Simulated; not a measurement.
## Molecular dynamics of C$_{4}$H$_{11}$BO (part 1 of 4)

The run: molecular dynamics of C$_{4}$H$_{11}$BO. Method and program: UKS PBE-D4/STO-3G.

It belongs to a series of runs on one base structure; here: dynamics from the start. Figures and captions count atoms from 1; the log counts them from 0 in places.

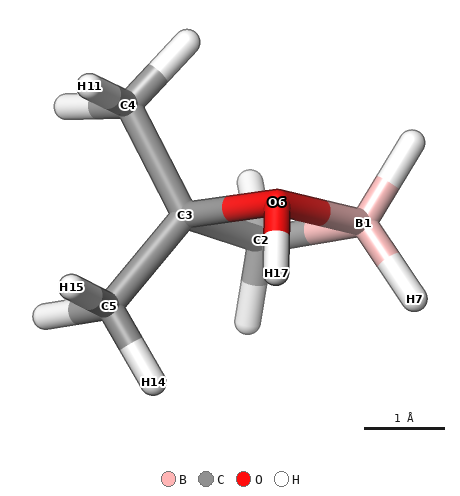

**Figure 1.** The starting structure (stick view, seen at a tilt; atoms are numbered from 1 in the order of the input). Bond lengths as drawn: B–C 1.63 Å, B–H 1.18 Å, B–O 1.67 Å, C–C 1.56 to 1.57 Å, C–H 1.10 to 1.11 Å, C–O 1.56 Å and H–O 1.03 Å.

The input
```yaml
crystal:
  periodic: [false, false, false]
  atoms:
    - { symbol: B, position_ang: [-1.143169, 0.814494, 1.369511] }
    - { symbol: C, position_ang: [-1.337187, 0.179499, -0.124145] }
    - { symbol: C, position_ang: [0.190672, -0.156625, -0.170028] }
    - { symbol: C, position_ang: [0.551548, -1.66213, -0.019992] }
    - { symbol: C, position_ang: [1.038276, 0.556511, -1.261802] }
    - { symbol: O, position_ang: [0.489445, 0.486134, 1.224577] }
    - { symbol: H, position_ang: [-1.247938, 1.986131, 1.488334] }
    - { symbol: H, position_ang: [-1.524099, 0.173094, 2.285442] }
    - { symbol: H, position_ang: [-1.618018, 0.878582, -0.933677] }
    - { symbol: H, position_ang: [-1.95478, -0.732464, -0.211649] }
    - { symbol: H, position_ang: [1.637031, -1.798689, 0.145846] }
    - { symbol: H, position_ang: [0.260494, -2.194894, -0.944958] }
    - { symbol: H, position_ang: [-0.005425, -2.096845, 0.830471] }
    - { symbol: H, position_ang: [0.797746, 1.636995, -1.299992] }
    - { symbol: H, position_ang: [2.122809, 0.423735, -1.081365] }
    - { symbol: H, position_ang: [0.791463, 0.116502, -2.246578] }
    - { symbol: H, position_ang: [0.932231, 1.389571, 0.990203] }
magnetization:
  spin_polarized: true
basis:
  gaussian: { orbitals: STO-3G }
hamiltonian:
  xc: pbe
  dispersion: d4
md:
  timestep: 0.5
  n_steps: 97
  ensemble: nvt_nose_hoover
  temperature: 1500.0
  initial_velocities: maxwell_boltzmann
  seed: 212347
  temperature_schedule:
    - { n_steps: 24, end_temperature: 1500.0 }
    - { n_steps: 72, end_temperature: 3000.0 }
```

Machine: 1 thread of Arm Neoverse V1, 24 GiB of memory available, shared host.

Run as:
```bash
dft run input.yaml --threads 1 --pin off --max-ram 2048MiB --backend cpu --events-out ev --progress --plain --runs-dir out
```

Log
```
Engine: dft, aarch64-unknown-linux-gnu
Functional definition: PBE
  parameter kappa = 0.804
  parameter beta = 0.06672455060314922
  exchange = pbe_x(kappa = kappa, mu = beta*pi^2/3)
  correlation = pbe_c(beta = beta)
637 factors; integrals over basis functions are off by at most 2.1e-5 eV
mean field evaluation 1: about -6953.2539 eV, gradient 1.2e1 eV
mean field evaluation 2: about -6952.8817 eV, gradient 1.5e1 eV
mean field evaluation 4: about -6954.3106 eV, gradient 1.0e0 eV
mean field evaluation 8: about -6954.1144 eV, gradient 3.7e-2 eV
mean field -6954.11437290 eV, -255.5589895360 hartree, gradient 1.3e-5 eV, S^2 0.000000; 0 other end points of the search recorded, 0 dependent functions left out
the calculation of the forces begins
reference -6954.11440016 eV, -255.5589905379 hartree; 24, 24 occupied and 17, 17 virtual orbitals, 637 factors
md step     0: t =     0.00 fs  T =  1500.0 K (target 1500.0 K)  F+E_penalty+E_count = -6954.47002837 eV  E_kin = 2.908350 eV  conserved = -6951.56167840 eV  (25 SCF iters)
these checks for a lower state are left out or cut short: starts, cluster_reference, orbital_swaps, neighbouring_geometries, increment
637 factors; integrals over basis functions are off by at most 2.1e-5 eV
mean field evaluation 16: about -6954.2524 eV, gradient 9.4e-1 eV
mean field -6954.05843322 eV, -255.5569337907 hartree, gradient 2.1e-5 eV, S^2 0.000000; 0 other end points of the search recorded, 0 dependent functions left out
the calculation of the forces begins
reference -6954.05846054 eV, -255.5569347946 hartree; 24, 24 occupied and 17, 17 virtual orbitals, 637 factors
md step     1: t =     0.50 fs  T =  1471.7 K (target 1500.0 K)  F+E_penalty+E_count = -6954.41427283 eV  E_kin = 2.853559 eV  conserved = -6951.56071447 eV  (26 SCF iters, 3 dispersion substeps)
[... from here on the SCF iterations and repeated set-up lines of each step are left out, up to the last step ...]
md step     2: t =     1.00 fs  T =  1394.5 K (target 1500.0 K)  F+E_penalty+E_count = -6954.26218854 eV  E_kin = 2.703796 eV  conserved = -6951.55839605 eV  (25 SCF iters, 3 dispersion substeps)
md step     3: t =     1.50 fs  T =  1286.4 K (target 1500.0 K)  F+E_penalty+E_count = -6954.04980813 eV  E_kin = 2.494251 eV  conserved = -6951.55557399 eV  (26 SCF iters, 3 dispersion substeps)
md step     4: t =     2.00 fs  T =  1169.9 K (target 1500.0 K)  F+E_penalty+E_count = -6953.82134974 eV  E_kin = 2.268234 eV  conserved = -6951.55316057 eV  (26 SCF iters, 3 dispersion substeps)
md step     5: t =     2.50 fs  T =  1064.2 K (target 1500.0 K)  F+E_penalty+E_count = -6953.61498143 eV  E_kin = 2.063281 eV  conserved = -6951.55179439 eV  (26 SCF iters, 3 dispersion substeps)
md step     6: t =     3.00 fs  T =   980.7 K (target 1500.0 K)  F+E_penalty+E_count = -6953.45282116 eV  E_kin = 1.901398 eV  conserved = -6951.55159188 eV  (26 SCF iters, 3 dispersion substeps)
md step     7: t =     3.50 fs  T =   921.6 K (target 1500.0 K)  F+E_penalty+E_count = -6953.33879126 eV  E_kin = 1.786835 eV  conserved = -6951.55222490 eV  (26 SCF iters, 3 dispersion substeps)
md step     8: t =     4.00 fs  T =   882.2 K (target 1500.0 K)  F+E_penalty+E_count = -6953.26330995 eV  E_kin = 1.710466 eV  conserved = -6951.55324145 eV  (26 SCF iters, 3 dispersion substeps)
md step     9: t =     4.50 fs  T =   854.4 K (target 1500.0 K)  F+E_penalty+E_count = -6953.21029997 eV  E_kin = 1.656559 eV  conserved = -6951.55429821 eV  (26 SCF iters, 3 dispersion substeps)
md step    10: t =     5.00 fs  T =   829.6 K (target 1500.0 K)  F+E_penalty+E_count = -6953.16297128 eV  E_kin = 1.608560 eV  conserved = -6951.55515756 eV  (26 SCF iters, 3 dispersion substeps)
md step    11: t =     5.50 fs  T =   801.2 K (target 1500.0 K)  F+E_penalty+E_count = -6953.10812914 eV  E_kin = 1.553528 eV  conserved = -6951.55556594 eV  (26 SCF iters, 3 dispersion substeps)
md step    12: t =     6.00 fs  T =   766.6 K (target 1500.0 K)  F+E_penalty+E_count = -6953.04040717 eV  E_kin = 1.486372 eV  conserved = -6951.55524597 eV  (26 SCF iters, 3 dispersion substeps)
md step    13: t =     6.50 fs  T =   729.1 K (target 1500.0 K)  F+E_penalty+E_count = -6952.96632581 eV  E_kin = 1.413714 eV  conserved = -6951.55409170 eV  (26 SCF iters, 3 dispersion substeps)
md step    14: t =     7.00 fs  T =   698.6 K (target 1500.0 K)  F+E_penalty+E_count = -6952.90523527 eV  E_kin = 1.354553 eV  conserved = -6951.55245589 eV  (26 SCF iters, 3 dispersion substeps)
md step    15: t =     7.50 fs  T =   688.1 K (target 1500.0 K)  F+E_penalty+E_count = -6952.88323999 eV  E_kin = 1.334142 eV  conserved = -6951.55119178 eV  (26 SCF iters, 3 dispersion substeps)
md step    16: t =     8.00 fs  T =   707.2 K (target 1500.0 K)  F+E_penalty+E_count = -6952.92000916 eV  E_kin = 1.371264 eV  conserved = -6951.55119869 eV  (26 SCF iters, 3 dispersion substeps)
md step    17: t =     8.50 fs  T =   755.9 K (target 1500.0 K)  F+E_penalty+E_count = -6953.01541692 eV  E_kin = 1.465554 eV  conserved = -6951.55273149 eV  (26 SCF iters, 3 dispersion substeps)
md step    18: t =     9.00 fs  T =   822.2 K (target 1500.0 K)  F+E_penalty+E_count = -6953.14590135 eV  E_kin = 1.594094 eV  conserved = -6951.55516102 eV  (26 SCF iters, 3 dispersion substeps)
md step    19: t =     9.50 fs  T =   887.3 K (target 1500.0 K)  F+E_penalty+E_count = -6953.27393157 eV  E_kin = 1.720427 eV  conserved = -6951.55742195 eV  (26 SCF iters, 3 dispersion substeps)
md step    20: t =    10.00 fs  T =   933.6 K (target 1500.0 K)  F+E_penalty+E_count = -6953.36421866 eV  E_kin = 1.810130 eV  conserved = -6951.55864183 eV  (26 SCF iters, 3 dispersion substeps)
md step    21: t =    10.50 fs  T =   951.1 K (target 1500.0 K)  F+E_penalty+E_count = -6953.39730655 eV  E_kin = 1.844070 eV  conserved = -6951.55848376 eV  (26 SCF iters, 3 dispersion substeps)
md step    22: t =    11.00 fs  T =   940.6 K (target 1500.0 K)  F+E_penalty+E_count = -6953.37498163 eV  E_kin = 1.823761 eV  conserved = -6951.55719767 eV  (26 SCF iters, 3 dispersion substeps)
md step    23: t =    11.50 fs  T =   911.7 K (target 1500.0 K)  F+E_penalty+E_count = -6953.31652093 eV  E_kin = 1.767779 eV  conserved = -6951.55546802 eV  (26 SCF iters, 3 dispersion substeps)
md step    24: t =    12.00 fs  T =   877.6 K (target 1500.0 K)  F+E_penalty+E_count = -6953.24820455 eV  E_kin = 1.701611 eV  conserved = -6951.55407800 eV  (26 SCF iters, 3 dispersion substeps)
md step    25: t =    12.50 fs  T =   849.0 K (target 1510.4 K)  F+E_penalty+E_count = -6953.19138054 eV  E_kin = 1.646142 eV  conserved = -6951.55348947 eV  (26 SCF iters, 3 dispersion substeps)
md step    26: t =    13.00 fs  T =   830.7 K (target 1531.2 K)  F+E_penalty+E_count = -6953.15526798 eV  E_kin = 1.610642 eV  conserved = -6951.55365923 eV  (26 SCF iters, 3 dispersion substeps)
md step    27: t =    13.50 fs  T =   821.5 K (target 1552.1 K)  F+E_penalty+E_count = -6953.13727380 eV  E_kin = 1.592886 eV  conserved = -6951.55422815 eV  (26 SCF iters, 3 dispersion substeps)
md step    28: t =    14.00 fs  T =   817.0 K (target 1572.9 K)  F+E_penalty+E_count = -6953.12821164 eV  E_kin = 1.584031 eV  conserved = -6951.55485883 eV  (26 SCF iters, 3 dispersion substeps)
md step    29: t =    14.50 fs  T =   811.7 K (target 1593.8 K)  F+E_penalty+E_count = -6953.11762228 eV  E_kin = 1.573792 eV  conserved = -6951.55538088 eV  (26 SCF iters, 3 dispersion substeps)
md step    30: t =    15.00 fs  T =   801.3 K (target 1614.6 K)  F+E_penalty+E_count = -6953.09688083 eV  E_kin = 1.553633 eV  conserved = -6951.55570104 eV  (26 SCF iters, 3 dispersion substeps)
md step    31: t =    15.50 fs  T =   783.3 K (target 1635.4 K)  F+E_penalty+E_count = -6953.06107870 eV  E_kin = 1.518781 eV  conserved = -6951.55567794 eV  (26 SCF iters, 3 dispersion substeps)
md step    32: t =    16.00 fs  T =   758.4 K (target 1656.2 K)  F+E_penalty+E_count = -6953.01129641 eV  E_kin = 1.470474 eV  conserved = -6951.55514353 eV  (28 SCF iters, 3 dispersion substeps)
md step    33: t =    16.50 fs  T =   731.3 K (target 1677.1 K)  F+E_penalty+E_count = -6952.95681384 eV  E_kin = 1.417974 eV  conserved = -6951.55411148 eV  (28 SCF iters, 3 dispersion substeps)
md step    34: t =    17.00 fs  T =   710.4 K (target 1697.9 K)  F+E_penalty+E_count = -6952.91426109 eV  E_kin = 1.377485 eV  conserved = -6951.55300697 eV  (28 SCF iters, 3 dispersion substeps)
md step    35: t =    17.50 fs  T =   704.2 K (target 1718.8 K)  F+E_penalty+E_count = -6952.90068266 eV  E_kin = 1.365293 eV  conserved = -6951.55260269 eV  (29 SCF iters, 3 dispersion substeps)
md step    36: t =    18.00 fs  T =   715.2 K (target 1739.6 K)  F+E_penalty+E_count = -6952.92194546 eV  E_kin = 1.386704 eV  conserved = -6951.55348200 eV  (28 SCF iters, 3 dispersion substeps)
md step    37: t =    18.50 fs  T =   736.7 K (target 1760.4 K)  F+E_penalty+E_count = -6952.96453702 eV  E_kin = 1.428484 eV  conserved = -6951.55538644 eV  (27 SCF iters, 3 dispersion substeps)
md step    38: t =    19.00 fs  T =   754.6 K (target 1781.2 K)  F+E_penalty+E_count = -6952.99976774 eV  E_kin = 1.463033 eV  conserved = -6951.55723461 eV  (27 SCF iters, 3 dispersion substeps)
md step    39: t =    19.50 fs  T =   754.8 K (target 1802.1 K)  F+E_penalty+E_count = -6952.99976946 eV  E_kin = 1.463549 eV  conserved = -6951.55794409 eV  (26 SCF iters, 3 dispersion substeps)
md step    40: t =    20.00 fs  T =   732.0 K (target 1822.9 K)  F+E_penalty+E_count = -6952.95355580 eV  E_kin = 1.419310 eV  conserved = -6951.55721787 eV  (27 SCF iters, 3 dispersion substeps)
md step    41: t =    20.50 fs  T =   691.3 K (target 1843.8 K)  F+E_penalty+E_count = -6952.87178430 eV  E_kin = 1.340401 eV  conserved = -6951.55559251 eV  (27 SCF iters, 3 dispersion substeps)
md step    42: t =    21.00 fs  T =   645.0 K (target 1864.6 K)  F+E_penalty+E_count = -6952.77907127 eV  E_kin = 1.250547 eV  conserved = -6951.55393743 eV  (27 SCF iters, 3 dispersion substeps)
md step    43: t =    21.50 fs  T =   605.8 K (target 1885.4 K)  F+E_penalty+E_count = -6952.70089510 eV  E_kin = 1.174541 eV  conserved = -6951.55293413 eV  (27 SCF iters, 3 dispersion substeps)
md step    44: t =    22.00 fs  T =   581.7 K (target 1906.2 K)  F+E_penalty+E_count = -6952.65295070 eV  E_kin = 1.127865 eV  conserved = -6951.55281498 eV  (27 SCF iters, 3 dispersion substeps)
md step    45: t =    22.50 fs  T =   573.9 K (target 1927.1 K)  F+E_penalty+E_count = -6952.63724949 eV  E_kin = 1.112774 eV  conserved = -6951.55336283 eV  (28 SCF iters, 3 dispersion substeps)
md step    46: t =    23.00 fs  T =   578.2 K (target 1947.9 K)  F+E_penalty+E_count = -6952.64509569 eV  E_kin = 1.121037 eV  conserved = -6951.55414118 eV  (27 SCF iters, 3 dispersion substeps)
md step    47: t =    23.50 fs  T =   588.0 K (target 1968.8 K)  F+E_penalty+E_count = -6952.66362768 eV  E_kin = 1.140165 eV  conserved = -6951.55479519 eV  (27 SCF iters, 3 dispersion substeps)
md step    48: t =    24.00 fs  T =   597.7 K (target 1989.6 K)  F+E_penalty+E_count = -6952.68147278 eV  E_kin = 1.158923 eV  conserved = -6951.55519657 eV  (27 SCF iters, 3 dispersion substeps)
md step    49: t =    24.50 fs  T =   603.3 K (target 2010.4 K)  F+E_penalty+E_count = -6952.69116237 eV  E_kin = 1.169805 eV  conserved = -6951.55537680 eV  (27 SCF iters, 3 dispersion substeps)
md step    50: t =    25.00 fs  T =   603.0 K (target 2031.2 K)  F+E_penalty+E_count = -6952.68914491 eV  E_kin = 1.169224 eV  conserved = -6951.55536120 eV  (27 SCF iters, 3 dispersion substeps)
md step    51: t =    25.50 fs  T =   597.0 K (target 2052.1 K)  F+E_penalty+E_count = -6952.67564071 eV  E_kin = 1.157448 eV  conserved = -6951.55508872 eV  (27 SCF iters, 3 dispersion substeps)
md step    52: t =    26.00 fs  T =   587.6 K (target 2072.9 K)  F+E_penalty+E_count = -6952.65548734 eV  E_kin = 1.139391 eV  conserved = -6951.55447193 eV  (27 SCF iters, 3 dispersion substeps)
md step    53: t =    26.50 fs  T =   580.5 K (target 2093.8 K)  F+E_penalty+E_count = -6952.63915274 eV  E_kin = 1.125494 eV  conserved = -6951.55353657 eV  (27 SCF iters, 3 dispersion substeps)
md step    54: t =    27.00 fs  T =   583.2 K (target 2114.6 K)  F+E_penalty+E_count = -6952.64189224 eV  E_kin = 1.130763 eV  conserved = -6951.55254473 eV  (27 SCF iters, 3 dispersion substeps)
md step    55: t =    27.50 fs  T =   603.6 K (target 2135.4 K)  F+E_penalty+E_count = -6952.67934117 eV  E_kin = 1.170376 eV  conserved = -6951.55199309 eV  (27 SCF iters, 3 dispersion substeps)
md step    56: t =    28.00 fs  T =   645.8 K (target 2156.2 K)  F+E_penalty+E_count = -6952.75977644 eV  E_kin = 1.252148 eV  conserved = -6951.55239952 eV  (28 SCF iters, 3 dispersion substeps)
md step    57: t =    28.50 fs  T =   706.2 K (target 2177.1 K)  F+E_penalty+E_count = -6952.87649211 eV  E_kin = 1.369307 eV  conserved = -6951.55388978 eV  (27 SCF iters, 3 dispersion substeps)
md step    58: t =    29.00 fs  T =   773.2 K (target 2197.9 K)  F+E_penalty+E_count = -6953.00630331 eV  E_kin = 1.499247 eV  conserved = -6951.55592842 eV  (27 SCF iters, 3 dispersion substeps)
md step    59: t =    29.50 fs  T =   831.1 K (target 2218.8 K)  F+E_penalty+E_count = -6953.11777899 eV  E_kin = 1.611475 eV  conserved = -6951.55757985 eV  (26 SCF iters, 3 dispersion substeps)
md step    60: t =    30.00 fs  T =   867.0 K (target 2239.6 K)  F+E_penalty+E_count = -6953.18533383 eV  E_kin = 1.681105 eV  conserved = -6951.55810249 eV  (27 SCF iters, 3 dispersion substeps)
md step    61: t =    30.50 fs  T =   876.7 K (target 2260.4 K)  F+E_penalty+E_count = -6953.20056534 eV  E_kin = 1.699824 eV  conserved = -6951.55733795 eV  (27 SCF iters, 3 dispersion substeps)
md step    62: t =    31.00 fs  T =   865.7 K (target 2281.2 K)  F+E_penalty+E_count = -6953.17481466 eV  E_kin = 1.678453 eV  conserved = -6951.55573344 eV  (27 SCF iters, 3 dispersion substeps)
md step    63: t =    31.50 fs  T =   846.1 K (target 2302.1 K)  F+E_penalty+E_count = -6953.13240997 eV  E_kin = 1.640469 eV  conserved = -6951.55409398 eV  (28 SCF iters, 3 dispersion substeps)
md step    64: t =    32.00 fs  T =   830.5 K (target 2322.9 K)  F+E_penalty+E_count = -6953.09844191 eV  E_kin = 1.610233 eV  conserved = -6951.55314052 eV  (28 SCF iters, 3 dispersion substeps)
md step    65: t =    32.50 fs  T =   826.5 K (target 2343.8 K)  F+E_penalty+E_count = -6953.08780597 eV  E_kin = 1.602442 eV  conserved = -6951.55309628 eV  (28 SCF iters, 3 dispersion substeps)
md step    66: t =    33.00 fs  T =   834.8 K (target 2364.6 K)  F+E_penalty+E_count = -6953.10158971 eV  E_kin = 1.618535 eV  conserved = -6951.55365070 eV  (28 SCF iters, 3 dispersion substeps)
md step    67: t =    33.50 fs  T =   851.3 K (target 2385.4 K)  F+E_penalty+E_count = -6953.13135497 eV  E_kin = 1.650583 eV  conserved = -6951.55433032 eV  (28 SCF iters, 3 dispersion substeps)
md step    68: t =    34.00 fs  T =   870.5 K (target 2406.2 K)  F+E_penalty+E_count = -6953.16612746 eV  E_kin = 1.687901 eV  conserved = -6951.55486645 eV  (27 SCF iters, 3 dispersion substeps)
md step    69: t =    34.50 fs  T =   887.8 K (target 2427.1 K)  F+E_penalty+E_count = -6953.19674258 eV  E_kin = 1.721340 eV  conserved = -6951.55524782 eV  (27 SCF iters, 3 dispersion substeps)
md step    70: t =    35.00 fs  T =   899.6 K (target 2447.9 K)  F+E_penalty+E_count = -6953.21654530 eV  E_kin = 1.744181 eV  conserved = -6951.55552593 eV  (28 SCF iters, 3 dispersion substeps)
md step    71: t =    35.50 fs  T =   903.6 K (target 2468.8 K)  F+E_penalty+E_count = -6953.22098799 eV  E_kin = 1.751902 eV  conserved = -6951.55565226 eV  (28 SCF iters, 3 dispersion substeps)
md step    72: t =    36.00 fs  T =   899.0 K (target 2489.6 K)  F+E_penalty+E_count = -6953.20843869 eV  E_kin = 1.742978 eV  conserved = -6951.55548947 eV  (28 SCF iters, 3 dispersion substeps)
md step    73: t =    36.50 fs  T =   887.4 K (target 2510.4 K)  F+E_penalty+E_count = -6953.18206942 eV  E_kin = 1.720639 eV  conserved = -6951.55494901 eV  (28 SCF iters, 3 dispersion substeps)
md step    74: t =    37.00 fs  T =   873.6 K (target 2531.2 K)  F+E_penalty+E_count = -6953.15088927 eV  E_kin = 1.693783 eV  conserved = -6951.55412470 eV  (26 SCF iters, 3 dispersion substeps)
md step    75: t =    37.50 fs  T =   863.9 K (target 2552.1 K)  F+E_penalty+E_count = -6953.12793890 eV  E_kin = 1.675104 eV  conserved = -6951.55336408 eV  (26 SCF iters, 3 dispersion substeps)
md step    76: t =    38.00 fs  T =   864.2 K (target 2572.9 K)  F+E_penalty+E_count = -6953.12476970 eV  E_kin = 1.675683 eV  conserved = -6951.55316658 eV  (26 SCF iters, 3 dispersion substeps)
md step    77: t =    38.50 fs  T =   875.7 K (target 2593.8 K)  F+E_penalty+E_count = -6953.14406672 eV  E_kin = 1.697981 eV  conserved = -6951.55380020 eV  (26 SCF iters, 3 dispersion substeps)
md step    78: t =    39.00 fs  T =   893.6 K (target 2614.6 K)  F+E_penalty+E_count = -6953.17602125 eV  E_kin = 1.732552 eV  conserved = -6951.55494026 eV  (26 SCF iters, 3 dispersion substeps)
md step    79: t =    39.50 fs  T =   909.1 K (target 2635.4 K)  F+E_penalty+E_count = -6953.20325292 eV  E_kin = 1.762745 eV  conserved = -6951.55586599 eV  (26 SCF iters, 3 dispersion substeps)
md step    80: t =    40.00 fs  T =   915.3 K (target 2656.2 K)  F+E_penalty+E_count = -6953.21135835 eV  E_kin = 1.774640 eV  conserved = -6951.55607245 eV  (26 SCF iters, 3 dispersion substeps)
md step    81: t =    40.50 fs  T =   910.0 K (target 2677.1 K)  F+E_penalty+E_count = -6953.19651375 eV  E_kin = 1.764315 eV  conserved = -6951.55561170 eV  (26 SCF iters, 3 dispersion substeps)
md step    82: t =    41.00 fs  T =   896.2 K (target 2697.9 K)  F+E_penalty+E_count = -6953.16502635 eV  E_kin = 1.737587 eV  conserved = -6951.55492941 eV  (26 SCF iters, 3 dispersion substeps)
md step    83: t =    41.50 fs  T =   878.8 K (target 2718.8 K)  F+E_penalty+E_count = -6953.12690479 eV  E_kin = 1.704000 eV  conserved = -6951.55446230 eV  (26 SCF iters, 3 dispersion substeps)
md step    84: t =    42.00 fs  T =   861.6 K (target 2739.6 K)  F+E_penalty+E_count = -6953.08932486 eV  E_kin = 1.670612 eV  conserved = -6951.55431789 eV  (26 SCF iters, 3 dispersion substeps)
md step    85: t =    42.50 fs  T =   845.9 K (target 2760.4 K)  F+E_penalty+E_count = -6953.05475173 eV  E_kin = 1.640105 eV  conserved = -6951.55428232 eV  (27 SCF iters, 3 dispersion substeps)
md step    86: t =    43.00 fs  T =   832.0 K (target 2781.2 K)  F+E_penalty+E_count = -6953.02372868 eV  E_kin = 1.613252 eV  conserved = -6951.55413215 eV  (26 SCF iters, 3 dispersion substeps)
md step    87: t =    43.50 fs  T =   821.0 K (target 2802.1 K)  F+E_penalty+E_count = -6952.99805068 eV  E_kin = 1.591840 eV  conserved = -6951.55388513 eV  (27 SCF iters, 3 dispersion substeps)
md step    88: t =    44.00 fs  T =   814.3 K (target 2822.9 K)  F+E_penalty+E_count = -6952.98077461 eV  E_kin = 1.578765 eV  conserved = -6951.55371696 eV  (26 SCF iters, 3 dispersion substeps)
md step    89: t =    44.50 fs  T =   812.9 K (target 2843.8 K)  F+E_penalty+E_count = -6952.97397785 eV  E_kin = 1.576037 eV  conserved = -6951.55372061 eV  (26 SCF iters, 5 dispersion substeps)
md step    90: t =    45.00 fs  T =   816.8 K (target 2864.6 K)  F+E_penalty+E_count = -6952.97751401 eV  E_kin = 1.583610 eV  conserved = -6951.55381936 eV  (26 SCF iters, 5 dispersion substeps)
md step    91: t =    45.50 fs  T =   825.4 K (target 2885.4 K)  F+E_penalty+E_count = -6952.99004951 eV  E_kin = 1.600303 eV  conserved = -6951.55388795 eV  (26 SCF iters, 5 dispersion substeps)
md step    92: t =    46.00 fs  T =   838.3 K (target 2906.2 K)  F+E_penalty+E_count = -6953.01080123 eV  E_kin = 1.625402 eV  conserved = -6951.55388099 eV  (26 SCF iters, 5 dispersion substeps)
```

Cost: the PBE-D4/STO-3G dynamics run behind this (17 atoms in its input) took 9.1 min of wall time on one thread of Arm Neoverse V1. The machine was shared, and the program was a development build.
